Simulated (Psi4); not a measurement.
**CF4 (tetrafluoromethane): DSD-PBEP86/aug-cc-pVDZ (density fitting for correlation)**

What is the energy change on altering one bond length of CF4 (tetrafluoromethane) at DSD-PBEP86/aug-cc-pVDZ (density fitting for correlation)? 

Program for the calculation: Psi4 1.11.

2 further runs of the same task are left out: 2 set aside as unsound or not needed.

## 1. The system as given

CF4 has 5 atoms, charge 0, and is taken as a singlet. SMILES: `FC(F)(F)F`. The coordinates come from a PBE0-D4/def2-TZVP relaxation.

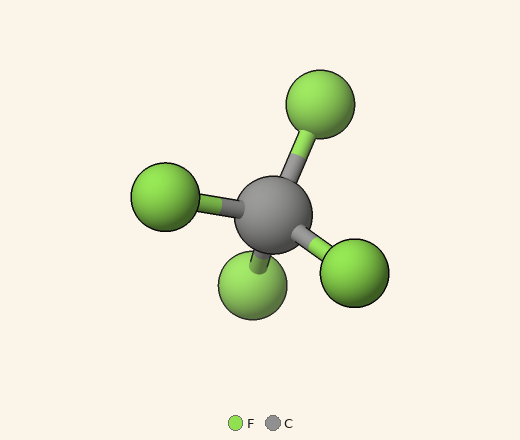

Viewed from a chosen angle; fluorine green, carbon grey.

## 2. The energy at DSD-PBEP86/aug-cc-pVDZ (density fitting for correlation)

File calc.dat:

```
memory 1.6 GB

molecule {
  0 1
  F
  C 1 1.317944
  F 2 1.317977 1 109.46999
  F 2 1.318011 1 109.46897 3 119.99483
  F 2 1.317957 1 109.47675 3 -120.00519
  units angstrom
  symmetry c1
  no_reorient
  no_com
}

set {
  basis                aug-cc-pVDZ
  reference            rks
  puream               true
  e_convergence        1e-09
  d_convergence        1e-08
  scf_type             pk
  dft_radial_points    99
  dft_spherical_points 590
  num_frozen_docc      5
}

e_tot, wfn = energy("dsd-pbep86", return_wfn=True)
print_variables()
```

Command:

```sh
psi4 calc.dat calc.out -n 1
```

calc.out:

```text
[...]
  Running in c1 symmetry.
[...]
  Nuclear repulsion =  206.220045128294601
[...]
  Multiplicity = 1
[...]
  Nalpha       = 21
  Nbeta        = 21
[...]
    Number of basis functions: 115
[...]
   @RKS iter   1:  -436.27989983088401   -2.57380e-01   4.98326e-03 DIIS/ADIIS
[...]
   @RKS iter  10:  -436.39371493961914    5.68434e-13   4.71716e-10 DIIS
[...]
    Orbital Energies [Eh]
    ---------------------
    Doubly Occupied:
       1A    -25.827527     2A    -25.827520     3A    -25.827505
       4A    -25.827479     5A    -11.239695     6A     -1.676238
       7A     -1.552058     8A     -1.552038     9A     -1.552013
      10A     -0.931081    11A     -0.817746    12A     -0.817738
      13A     -0.817731    14A     -0.685268    15A     -0.685262
      16A     -0.641289    17A     -0.641281    18A     -0.641272
      19A     -0.606464    20A     -0.606454    21A     -0.606449
[...]
  @RKS Final Energy:  -436.39371493961914
   => Energetics <=
    Nuclear Repulsion Energy =            206.2200451282946005
    One-Electron Energy =               -1016.8793157061491002
    Two-Electron Energy =                 387.6995700848949582
    DFT Exchange-Correlation Energy =     -13.4340144466596207
    Empirical Dispersion Energy =           0.0000000000000000
    VV10 Nonlocal Energy =                  0.0000000000000000
    Total Energy =                       -436.3937149396191444
[...]
 Multipole Moments:
 ------------------------------------------------------------------------------------
     Multipole            Electronic (a.u.)      Nuclear  (a.u.)        Total (a.u.)
 ------------------------------------------------------------------------------------
 L = 1.  Multiply by 2.5417464519 to convert [e a0] to [Debye]
 Dipole X            :         -0.0001524           -0.0000268           -0.0001792
 Dipole Y            :         -0.0000000            0.0000019            0.0000019
 Dipole Z            :         -0.0000825           -0.0000106           -0.0000931
 Magnitude           :                                                    0.0002019
[...]
```

It took 20 s on 1 thread of AMD EPYC 7R43 (Zen 3), shared host; peak memory 0.67 GiB.

## 3. The distorted shape at the same level

File calc.in:

```
memory 1600 MB

molecule molecule1 {
  F
  C 1 R2
  F 2 R3 1 A3
  F 2 R4 1 A4 3 D4
  F 2 R5 1 A5 3 D5

  R2 = 1.317944
  R3 = 1.317977
  A3 = 109.46999
  R4 = 1.7134
  A4 = 109.46897
  D4 = 119.99482
  R5 = 1.317957
  A5 = 109.47675
  D5 = -120.00519
  units angstrom
  symmetry c1
}

set globals {
  basis                aug-cc-pVDZ
  puream               true
  e_convergence        1e-09
  d_convergence        1e-08
  scf_type             pk
  dft_radial_points    99
  dft_spherical_points 590
  num_frozen_docc      5
}

energy('dsd-pbep86')
print_variables()
```

Command:

```sh
psi4 -n 1 calc.in calc.out
```

calc.out:

```text
[...]
  Running in c1 symmetry.
[...]
  Nuclear repulsion =  193.204258068786714
[...]
  Multiplicity = 1
[...]
  Nalpha       = 21
  Nbeta        = 21
[...]
    Number of basis functions: 115
[...]
   @RKS iter   1:  -436.15775014651109   -6.08539e-01   5.58893e-03 ADIIS/DIIS
[...]
   @RKS iter  11:  -436.32119219028539   -1.98952e-12   4.10964e-09 DIIS
[...]
    Orbital Energies [Eh]
    ---------------------
    Doubly Occupied:
       1A    -25.863130     2A    -25.863121     3A    -25.863097
       4A    -25.771184     5A    -11.277251     6A     -1.676704
       7A     -1.578156     8A     -1.578135     9A     -1.424574
      10A     -0.944361    11A     -0.824729    12A     -0.824720
      13A     -0.787932    14A     -0.692735    15A     -0.692727
      16A     -0.654526    17A     -0.654516    18A     -0.634547
      19A     -0.572281    20A     -0.565694    21A     -0.565693
[...]
  @RKS Final Energy:  -436.32119219028539
   => Energetics <=
    Nuclear Repulsion Energy =            193.2042580687867144
    One-Electron Energy =                -990.8793980396443430
    Two-Electron Energy =                 374.7343911333344977
    DFT Exchange-Correlation Energy =     -13.3804433527623381
    Empirical Dispersion Energy =           0.0000000000000000
    VV10 Nonlocal Energy =                  0.0000000000000000
    Total Energy =                       -436.3211921902853874
[...]
 Multipole Moments:
 ------------------------------------------------------------------------------------
     Multipole            Electronic (a.u.)      Nuclear  (a.u.)        Total (a.u.)
 ------------------------------------------------------------------------------------
 L = 1.  Multiply by 2.5417464519 to convert [e a0] to [Debye]
 Dipole X            :         -0.5167036           -0.0415616           -0.5582652
 Dipole Y            :         -0.2981800           -0.0239732           -0.3221532
 Dipole Z            :         -0.2109282           -0.0169641           -0.2278923
 Magnitude           :                                                    0.6836502
[...]
```

Wall time 20 s (1 thread of AMD EPYC 7R43 (Zen 3), shared host); peak memory 0.67 GiB.

## 4. What came out

At DSD-PBEP86/aug-cc-pVDZ (density fitting for correlation), 5 core orbitals frozen:

| quantity | value |
| --- | --- |
| first shape: total energy | -436.87939 Eh |
| first shape: HOMO energy (SCF part's orbitals) | -16.50 eV |
| first shape: LUMO energy (SCF part's orbitals) | 1.63 eV |
| first shape: HOMO–LUMO gap (SCF part's orbitals) | 18.14 eV |
| distorted shape: total energy | -436.82505 Eh |
| distorted shape: HOMO energy (SCF part's orbitals) | -15.39 eV |
| distorted shape: LUMO energy (SCF part's orbitals) | 0.74 eV |
| distorted shape: HOMO–LUMO gap (SCF part's orbitals) | 16.13 eV |
| energy change with the C2–F4 bond stretched from 1.318 to 1.713 Å | 1.479 eV |

What this shows: With the C2–F4 bond stretched from 1.318 to 1.713 Å the energy rises by 1.48 eV (34 kcal/mol). The first shape isn't relaxed at this level, so the change isn't measured from a minimum.
